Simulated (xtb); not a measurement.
# GFN2-xTB run of C4H5F (SMILES CC1C=C1F)

Wanted: a geometry optimisation of C4H5F. 

Program for the calculation: xtb 6.7.1 later snapshot.

4 further runs of the same task are left out: 4 set aside as unsound or not needed.

## Step 1: The structure to begin with

C4H5F: 10 atoms, total charge 0, spin state singlet. As SMILES, `CC1C=C1F`. Geometry: a rough force-field guess. The run starts from this shape.

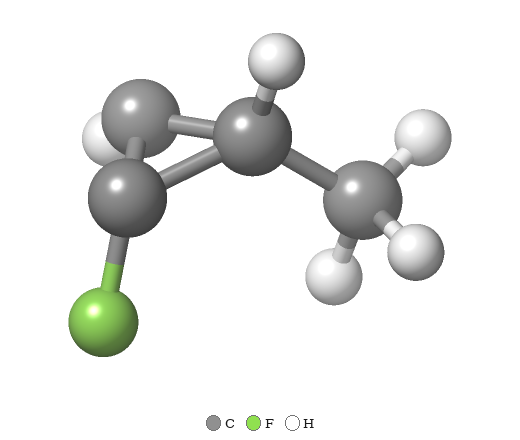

Viewed from a chosen angle; carbon grey, fluorine green, hydrogen white.

## Step 2: A geometry optimisation at GFN2-xTB

Contents of detailed.inp:

```
$chrg 0
$spin 0
$end
```

Contents of mol.xyz:

```xyz
10

C     -0.773300    -0.817500    -0.282100
C      0.002000    -0.004900     0.669500
C      1.332200     0.349200     0.363700
C      0.534700     1.339300     0.359600
F      0.281800     2.012600    -0.792100
H     -1.881200    -0.513300    -0.161800
H     -0.531900    -0.568600    -1.334800
H     -0.662300    -1.829700    -0.125500
H     -0.238000    -0.184900     1.745700
H      2.019100     0.166600    -0.439400
```

Command:

```sh
xtb --gfn 2 --opt --input detailed.inp --json -- mol.xyz | tee run.log
```

What it wrote:

```text
* xtb version 6.7.1
[...]
          :  # basis functions                  25          :
[...]
          :  # electrons                        28          :
[...]
          :  Hamiltonian                  GFN2-xTB          :
[...]
          :  net charge                          0          :
          :  unpaired electrons                  0          :
[...]
   *** convergence criteria satisfied after 11 iterations ***
[...]
   *** GEOMETRY OPTIMIZATION CONVERGED AFTER 18 ITERATIONS ***
[...]
   *** convergence criteria satisfied after 3 iterations ***
[...]
         ::                     SUMMARY                     ::
         :::::::::::::::::::::::::::::::::::::::::::::::::::::
         :: total energy             -15.739550823433 Eh    ::
         :: gradient norm              0.000491581480 Eh/a0 ::
         :: HOMO-LUMO gap              5.015128350687 eV    ::
         ::.................................................::
         :: SCC energy               -15.950043093592 Eh    ::
         :: -> isotropic ES            0.009965091099 Eh    ::
         :: -> anisotropic ES          0.002522835140 Eh    ::
         :: -> anisotropic XC          0.004086817767 Eh    ::
         :: -> dispersion             -0.004515189620 Eh    ::
         :: repulsion energy           0.210492270160 Eh    ::
         :: add. restraining           0.000000000000 Eh    ::
         :: total charge               0.000000000000 e     ::
         :::::::::::::::::::::::::::::::::::::::::::::::::::::
[...]
        14        2.0000           -0.4030183             -10.9667 (HOMO)
        15                         -0.2187157              -5.9516 (LUMO)
[...]
     #   Z          covCN         q      C6AA      α(0)
     1   6          3.751    -0.112    22.714     6.797
     2   6          3.853    -0.025    20.978     6.514
     3   6          2.883    -0.082    30.053     8.987
     4   6          2.744     0.174    24.254     8.064
     5   9          0.784    -0.184    11.071     3.930
     6   1          0.925     0.045     2.377     2.411
     7   1          0.925     0.040     2.447     2.446
     8   1          0.925     0.044     2.394     2.420
     9   1          0.925     0.027     2.627     2.535
    10   1          0.927     0.073     2.055     2.242
[...]
     #   Z sym  total        # sym  WBO       # sym  WBO       # sym  WBO
 ---------------------------------------------------------------------------
     1   6      3.996 --     2      1.013     7      0.987     8      0.982
                             6      0.981
     2   6      3.917 --     1      1.013     9      0.967     4      0.951
                             3      0.918
     3   6      3.941 --     4      1.891    10      0.963     2      0.918
                             5      0.121
     4   6      3.873 --     3      1.891     5      0.991     2      0.951
     5   9      1.165 --     4      0.991     3      0.121
     6   1      0.998 --     1      0.981
     7   1      0.998 --     1      0.987
     8   1      0.998 --     1      0.982
     9   1      0.999 --     2      0.967
    10   1      0.995 --     3      0.963
[...]
molecular dipole:
                 x           y           z       tot (Debye)
 q only:        0.111      -0.601       0.098
   full:        0.154      -0.614       0.101       1.631
molecular quadrupole (traceless):
[...]
          | TOTAL ENERGY              -15.739550823433 Eh   |
          | GRADIENT NORM               0.000491581480 Eh/α |
          | HOMO-LUMO GAP               5.015128350687 eV   |
           -------------------------------------------------
[...]
```

Standard error:

```text
normal termination of xtb
```

It also wrote xtbopt.xyz:

```text
10
 energy: -15.739550823433 gnorm: 0.000491581480 xtb: 6.7.1
C           -0.89311252057070       -0.88320655041131       -0.29449698309570
C           -0.00561298375161        0.01921061628140        0.53486463373131
C            1.40956675702512        0.36175076561423        0.07282417924140
C            0.51661969090555        1.29601577251371       -0.01067430125473
F            0.20314890368385        2.53551847739872       -0.33748204350405
H           -1.94148031762838       -0.63933172453569       -0.13192902052990
H           -0.66972063030264       -0.77164694502201       -1.35296637676094
H           -0.73967431611506       -1.92402135667941       -0.01552200210921
H           -0.19673697799769       -0.05409479222241        1.60395900298281
H            2.40010239475156        0.00860573706277       -0.06577708870098
```

Wall time 0.12 s (1 thread of Arm Neoverse N1, shared host).

The path in brief:

| step | energy from the first frame kept (eV) |
| --- | --- |
| 0 | 0.0000 |
| 1 | -0.8490 |
| 2 | -1.2311 |
| 3 | -1.4970 |
| 4 | -1.6906 |
| 5 | -1.8560 |
| 6 | -1.9187 |
| 7 | -1.9470 |
| 8 | -1.9423 |
| 9 | -1.9621 |
| 10 | -1.9620 |
| 11 | -1.9637 |
| 12 | -1.9640 |
| 13 | -1.9646 |
| 14 | -1.9649 |
| 15 | -1.9657 |
| 16 | -1.9659 |
| 17 | -1.9660 |

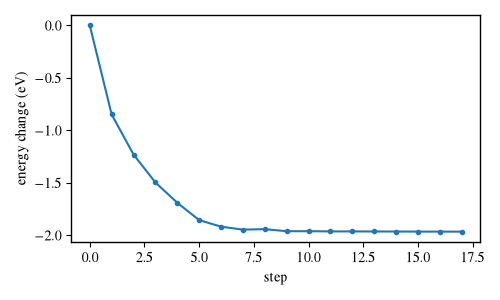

Energy along the run.

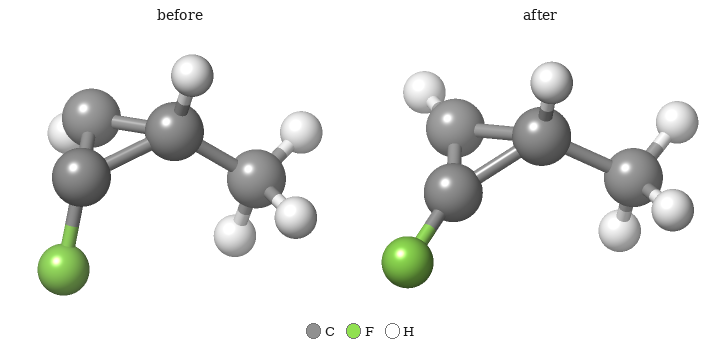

Before and after, at one scale.

After the run. Bond lengths: C1–C2 1.513 Å, C2–C3 1.528 Å, C2–C4 1.483 Å, C3–C4 1.295 Å, C4–F5 1.320 Å, C1–H6 1.089 Å, C1–H7 1.088 Å, C1–H8 1.088 Å, C2–H9 1.089 Å, C3–H10 1.061 Å. Some angles: C1–C2–C3 120.7°, C1–C2–C4 121.2°, C3–C2–C4 50.9°, C2–C3–C4 62.8°, C2–C4–C3 66.3°, C2–C4–F5 144.7°, C3–C4–F5 149.0°, C1–C2–H9 113.3°, C3–C2–H9 118.3°, C4–C2–H9 118.7°.

## Step 3: What came out

At GFN2-xTB:

| quantity | value |
| --- | --- |
| total energy at the end | -15.73955 Eh |
| dipole moment | 1.63 D |
| HOMO energy | -10.97 eV |
| LUMO energy | -5.95 eV |
| HOMO–LUMO gap | 5.02 eV |
| dispersion energy | -11.85 kJ/mol |
| mean polarisability (D4 model) | 46.3 bohr³ |

In words: At the final geometry: Bond lengths: C1–C2 1.513 Å, C2–C3 1.528 Å, C2–C4 1.483 Å, C3–C4 1.295 Å, C4–F5 1.320 Å, C1–H6 1.089 Å, C1–H7 1.088 Å, C1–H8 1.088 Å, C2–H9 1.089 Å, C3–H10 1.061 Å. Some angles: C1–C2–C3 120.7°, C1–C2–C4 121.2°, C3–C2–C4 50.9°, C2–C3–C4 62.8°, C2–C4–C3 66.3°, C2–C4–F5 144.7°, C3–C4–F5 149.0°, C1–C2–H9 113.3°, C3–C2–H9 118.3°, C4–C2–H9 118.7°. The optimisation took 18 steps and changed the energy by -1.966 eV.
